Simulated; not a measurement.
**Ni: single-point calculation**

The run: single-point calculation of Ni (P6₃/mmc, 2 atoms in the cell). Method and program: DFT, PBE, PAW with the program's default frozen-core files, scalar-relativistic, no spin polarisation.

It belongs to a series of runs on one base structure; here: volume scaled by 0.92, PAW files.

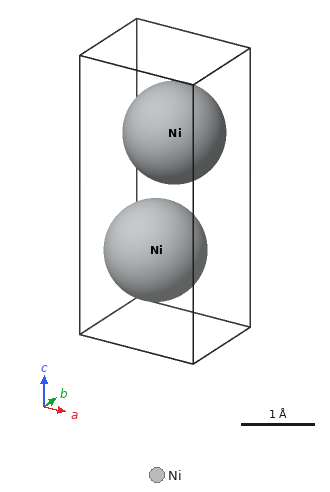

**Figure 1.** The input geometry (spheres-only view of the cell of the calculation, seen slightly off an axis).

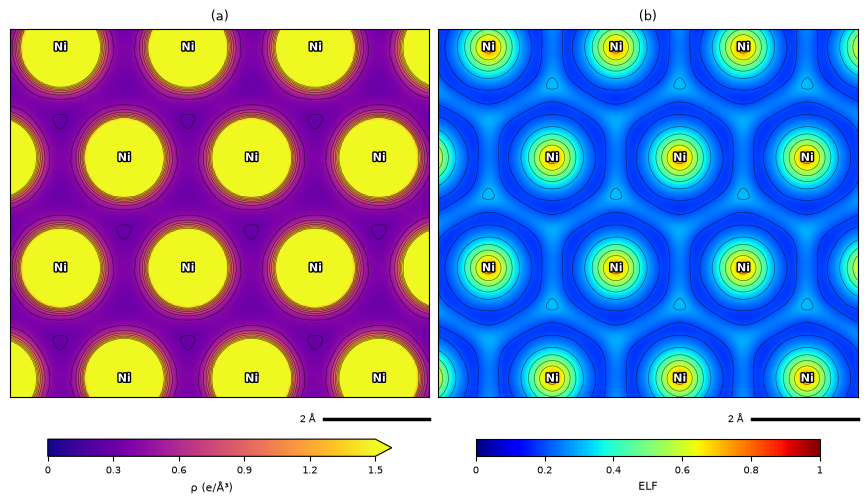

**Figure 2.** (a) valence pseudo-density; (b) electron localisation function on the (001) plane of the conventional cell. Ni–Ni (2.41 Å): the density is about 0.38 e/Å³ at the midpoint; the ELF is about 0.25 at the midpoint (no localised pair between them). Away from the nuclei the density in this plane falls to 0.29 e/Å³ at its lowest. The strong features right at Ni lie inside the PAW spheres (semicore, d or f shells) and say nothing about bonding. In a PAW calculation such maps are meaningful between the atoms, not at the nuclei.

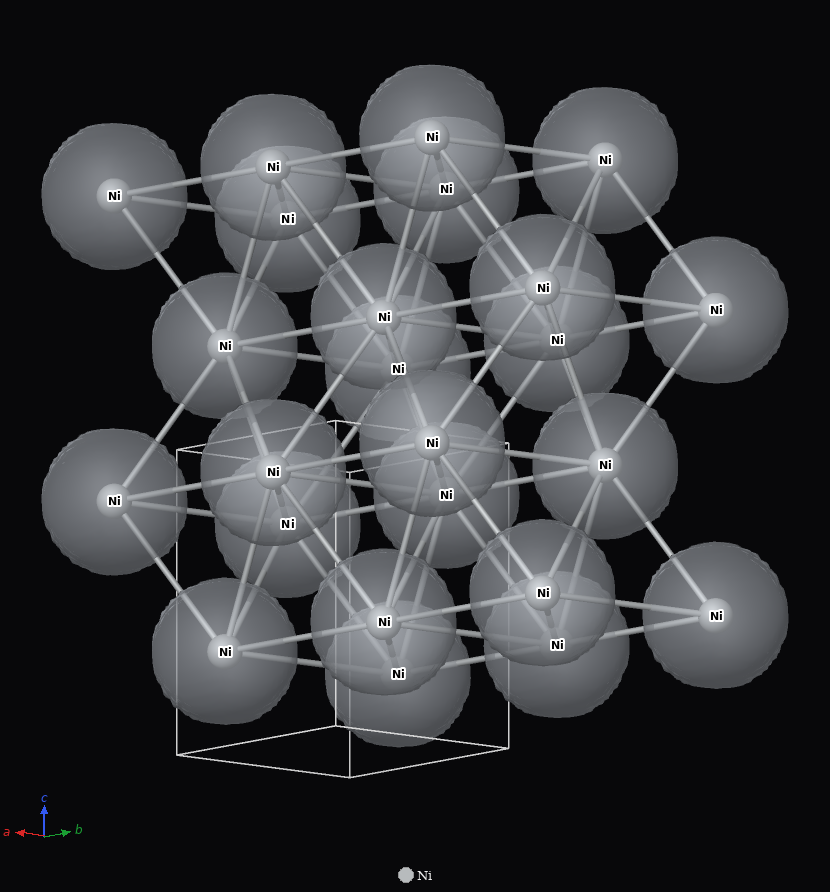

**Figure 3.** Isosurface of the valence electron density at 0.6 e/Å³ (grey), seen at an oblique angle. Sticks mark near contacts. The outline is the cell set on symmetry axes. At this value the density breaks into separate islands; it holds about 85 % of the electrons treated as valence (semicore included). It is pinched off along the Ni–Ni (2.41 Å) contacts. On the grid the lowest density along these lines, outside the cores, is 0.37 e/Å³ (Ni–Ni, 2.41 Å).

These pictures come from the run below.

Input:
```yaml
crystal:
  lattice:
    - [2.4097529274, 0.0, 0.0]
    - [-1.2048764637, 2.086907252, 0.0]
    - [0.0, 0.0, 3.9766115937]
  atoms:
    - { symbol: Ni, position: [0.3333333333, 0.6666666667, 0.25] }
    - { symbol: Ni, position: [0.6666666667, 0.3333333333, 0.75] }
kpoints:
  mp_grid: { grid: [17, 17, 10] }
scf:
  occupations: { method: fermi_dirac, width: 0.05 }
hamiltonian:
  xc: pbe
  pseudopotentials: { kind: paw }
output:
  forces: true
  stress: true
  eigenvalues: true
  populations: true
  write_density: true
  write_potential: true
  elf: true
  volumetric_format: npy
```

Command:
```bash
dft run input.yaml --threads 1 --pin off --max-ram 2048MiB --backend cpu --events-out ev --progress --plain --runs-dir out
```

Output:
```
Engine: dft, x86_64-unknown-linux-gnu
Pseudopotentials: kind: paw
Pseudopotential: Ni, paw, valence charge 18, recommended cutoff 420 eV (normal), Ni.paw
Functional definition: PBE
  parameter kappa = 0.804
  parameter beta = 0.06672455060314922
  exchange = pbe_x(kappa = kappa, mu = beta*pi^2/3)
  correlation = pbe_c(beta = beta)
Crystal: 2 atoms, lattice volume = 19.998 Å³
Basis set: ecut = 420 eV, 379 PW (Γ), exchange–correlation on 36×36×54 points (8 copies of the dense FFT grid, shifted against one another)
Bands: 22, of which v1, the nominal top of the filled ones, is band 18 counted from 1 (17 counted from 0)
Symmetry: 24 space group operations
Space group: P63/mmc (ITA 194), of the structure as read, at distance tolerance 2.7e-5 Å
k-points: 198 of 2890
Non-local potential: Ni, projectors of the file, l = 0: 3, l = 1: 2, l = 2: 3, l = 3: 1
PAW form: soft (Blöchl's): semilocal exchange-correlation on the pseudo side does not see the compensation charge
PAW one-centre angular grid: Ni, 590 points (default); XC on 64 Gauss nodes
Initial density: superposition of atomic densities (neutral atoms: chi_scale 0, normalization atom), corrected by the library's trained network
Initial wavefunctions: pseudopotential atomic-orbital guess
Functional: x = pbe(κ = 0.804, μ = 0.2195149727645171), c = pbe(β = 0.06672455060314922)
SCF iter   1: F=—  HF=-11679.197618 eV  |F-HF|=—  |Δ(HF+E_count)|=         —  Δρ=7.44e-3  dr2=1.84e-3  ethr=1.77e-3  ⟨swp⟩=5.1  Hψ=16395  notcnv=0
preconditioner: auto → none  [metal: Δε(μ)=0.003 eV  Ē_g=9.096 eV  σ=0.050 eV  W_gap=0.02  n_scr=2 (ndim 8)  ℏωp=37.1 eV  f_vac=0.000  D(μ)=7.58/eV (n_scr^D=196)  sad-step TF]
SCF iter   2: F=—  HF=-11679.197680 eV  |F-HF|=—  |Δ(HF+E_count)|=   6.26e-5  Δρ=1.91e-3  dr2=1.49e-4  ethr=5.12e-6  ⟨swp⟩=2.1  Hψ=9251  notcnv=0
SCF iter   3: F=—  HF=-11679.197815 eV  |F-HF|=—  |Δ(HF+E_count)|=   1.34e-4  Δρ=7.84e-4  dr2=2.24e-5  ethr=4.14e-7  ⟨swp⟩=2.2  Hψ=6404  notcnv=0
SCF iter   4: F=—  HF=-11679.197845 eV  |F-HF|=—  |Δ(HF+E_count)|=   3.08e-5  Δρ=1.28e-4  dr2=1.25e-6  ethr=6.23e-8  ⟨swp⟩=2.4  Hψ=6635  notcnv=0
iter 5 did not close the SCF: its close was put off for the readings that it lacked (scf_convergence_deferred on its scf_iter line)
SCF iter   5: F=-11679.197846 eV  HF=-11679.197846 eV  |F-HF|=1.72e-8  |Δ(HF+E_count)|=   3.53e-7  Δρ=3.30e-5  dr2=3.98e-8  ethr=3.48e-9  ⟨swp⟩=2.0  Hψ=6638  notcnv=0
SCF iter   6: F=-11679.197846 eV  HF=-11679.197846 eV  |F-HF|=1.73e-10  |Δ(HF+E_count)|=   2.66e-8  Δρ=1.95e-6  dr2=1.66e-10  ethr=1.10e-10  ⟨swp⟩=6.7  Hψ=29468  notcnv=0
SCF 1 converged in 6 iterations: F = -11679.197846 eV  dr2 = 1.66e-10
  greatest PAW one-centre occupation: 1.000 electrons in one spin orbital (limit 2), on the Ni atom at site 1 (counted from 0), in its partial waves of l = 1
SCF converged after 6 iterations
Free energy (F): -11679.197846 eV
Harris-Foulkes:  -11679.197846 eV  (|F-HF|=1.73e-10)
Internal energy: -11679.137815 eV  (E = F + TS)
E sigma→0 (E₀):  -11679.167830 eV
Entropy (-TS):   -0.060031 eV (-30.016 meV/atom)
Fermi energy:    20.029067 eV
--- Per-component energies (eV) ---
  E_band       = -501.533116
  E_kinetic    = 568.351807
  E_local      = -6596.618682  (includes V_loc(G=0)·N_el)
  E_nonlocal   = 1270.517342
  E_hartree    = 2762.888364
  E_xc         = -171.330403
  E_vxc        = -221.055509  (∫ρ·V_xc dr)
  E_paw        = -3258.414555  (= ΣΔE_a)
  E_vpaw       = -1048.506802  (= ΣTr[D̂ρ^β])
  E_aug_tail   = 0.001281  (compensation charges beyond the density's cutoff)
  E_ewald      = -6254.532969
  E_smearing   = -0.060031  (= −TS)
  E_closure    = 0.000000  (closes the sum)
  Σ components = -11679.197846   (vs F -11679.197846, Δ=0.00e0)
--- Forces (eV/Å), atoms counted from 1 ---
  atom   1  Ni    -0.00000000     0.00000000     0.00000000
  atom   2  Ni    -0.00000000    -0.00000000    -0.00000000
  max |Σ_I F_I| component: 3.70e-17 eV/Å
--- Stress (GPa, compression-positive) ---
       20.497766       0.000000      -0.000000
        0.000000      20.497766      -0.000000
       -0.000000      -0.000000      20.498769
  P = ⅓ Tr σ = 20.4981 GPa (204.981 kbar)
--- Band table (eV; the first three rows and the last of 198) ---
  k-point 0: bands = ["-83.1711", "-83.1235", "-43.6614", "-43.4494", "-43.4494", "-43.4090", "-43.4090", "-43.3665", "10.4491", "15.0221", "17.8673", "17.9737", "17.9737", "18.2860", "18.2860", "18.7971", "18.7971", "19.5047", "19.8754", "19.8754", "26.5038", "43.3357"]
  k-point 1: bands = ["-83.1699", "-83.1246", "-43.6542", "-43.4484", "-43.4484", "-43.4100", "-43.4100", "-43.3739", "10.5521", "14.9663", "17.8400", "17.9526", "17.9526", "18.2607", "18.2607", "18.8533", "18.8533", "19.1585", "19.8682", "19.8682", "27.0917", "43.2855"]
  k-point 2: bands = ["-83.1666", "-83.1280", "-43.6336", "-43.4456", "-43.4456", "-43.4129", "-43.4129", "-43.3951", "10.8575", "14.7580", "17.7632", "17.9115", "17.9115", "18.1928", "18.1928", "18.4429", "18.9963", "18.9963", "19.8414", "19.8414", "28.5693", "42.5535"]
  k-point 197: bands = ["-83.1084", "-83.1084", "-43.6434", "-43.6434", "-43.5899", "-43.5899", "-43.4364", "-43.4364", "16.4109", "16.4109", "16.8156", "16.8156", "17.4194", "17.4194", "18.7099", "18.7099", "19.9319", "19.9319", "25.7760", "25.7760", "28.0052", "28.0052"]
--- Löwdin populations: 2 sites ---
  site symbol       q [e]
     0     Ni     17.7858
     1     Ni     17.7858
  spilling = 0.011901 (of n_electrons = 36.000000)
```

File populations.tsv:
```
# site	symbol	l	j	q
# orbitals = lowdin
# n_electrons = 36.000000
# spilling = 0.011901
0	Ni	0_3S	-	1.995099
0	Ni	0_4S	-	0.935539
0	Ni	1_3P	-	5.997676
0	Ni	2_3D	-	8.857476
1	Ni	0_3S	-	1.995099
1	Ni	0_4S	-	0.935539
1	Ni	1_3P	-	5.997676
1	Ni	2_3D	-	8.857476
```

File rho_z.tsv:
```
# z_ang	rho[e/angstrom^3]
# format = dft-planar-average/11
# lattice	2.409752927	0.000000000	0.000000000
# lattice	-1.204876464	2.086907252	0.000000000
# lattice	0.000000000	0.000000000	3.976611594
# sites	2
# site	28	0.000000000	1.391271501	0.994152898
# site	28	1.204876464	0.695635751	2.982458695
0.000000	3.263888e-1
0.147282	3.563372e-1
0.294564	4.888472e-1
0.441846	8.454670e-1
0.589128	1.640146e0
0.736410	3.001718e0
0.883691	4.428056e0
1.030973	4.807298e0
1.178255	3.773440e0
1.325537	2.259922e0
1.472819	1.172775e0
1.620101	6.278382e-1
1.767383	4.041287e-1
1.914665	3.331348e-1
2.061947	3.331348e-1
2.209229	4.041287e-1
2.356511	6.278382e-1
2.503792	1.172775e0
2.651074	2.259922e0
2.798356	3.773440e0
2.945638	4.807298e0
3.092920	4.428056e0
3.240202	3.001718e0
3.387484	1.640146e0
3.534766	8.454670e-1
3.682048	4.888472e-1
3.829330	3.563372e-1
```

File v_z.tsv:
```
# z_ang	v_es[eV]	v_tot[eV]
# format = dft-planar-average/11
# xc	pbe
# density_cutoff_ev	1680
# datasets	Ni=:simpson_from_first_knot:soft
# lattice	2.409752927	0.000000000	0.000000000
# lattice	-1.204876464	2.086907252	0.000000000
# lattice	0.000000000	0.000000000	3.976611594
# sites	2
# site	28	0.000000000	1.391271501	0.994152898
# site	28	1.204876464	0.695635751	2.982458695
0.000000	1.912153e1	8.184653e0
0.147282	1.813945e1	6.967772e0
0.294564	1.504414e1	3.220835e0
0.441846	1.035657e1	-2.395065e0
0.589128	5.283413e0	-8.438409e0
0.736410	9.853328e-1	-1.355487e1
0.883691	-1.680186e0	-1.674258e1
1.030973	-2.243104e0	-1.741522e1
1.178255	-5.871800e-1	-1.543484e1
1.325537	2.972834e0	-1.118581e1
1.472819	7.792357e0	-5.453919e0
1.620101	1.282665e1	5.604535e-1
1.767383	1.685195e1	5.400118e0
1.914665	1.888282e1	7.886199e0
2.061947	1.888282e1	7.886199e0
2.209229	1.685195e1	5.400118e0
2.356511	1.282665e1	5.604535e-1
2.503792	7.792357e0	-5.453919e0
2.651074	2.972834e0	-1.118581e1
2.798356	-5.871800e-1	-1.543484e1
2.945638	-2.243104e0	-1.741522e1
3.092920	-1.680186e0	-1.674258e1
3.240202	9.853328e-1	-1.355487e1
3.387484	5.283413e0	-8.438409e0
3.534766	1.035657e1	-2.395065e0
3.682048	1.504414e1	3.220835e0
3.829330	1.813945e1	6.967772e0
```

Summary:

| quantity | value |
| --- | --- |
| outcome | converged |
| space group (tolerance 0.01 Å) | P6₃/mmc (194) |
| electrons treated | 36 |
| free energy | −11679.1978 eV |
| Fermi energy | 20.029 eV |
| pressure | 20.50 GPa |
| largest force (length of the vector) | under 0.001 eV/Å |
| hardware | 1 thread of Intel Xeon (Sapphire Rapids), 64 GiB of memory available, shared host |
| wall time | 4 s |
| peak memory | 0.4 GiB |

The run has no spin polarisation, so a magnetic state may lie lower. The cell is under a pressure of 20 GPa at this level, so it is not at its equilibrium volume.
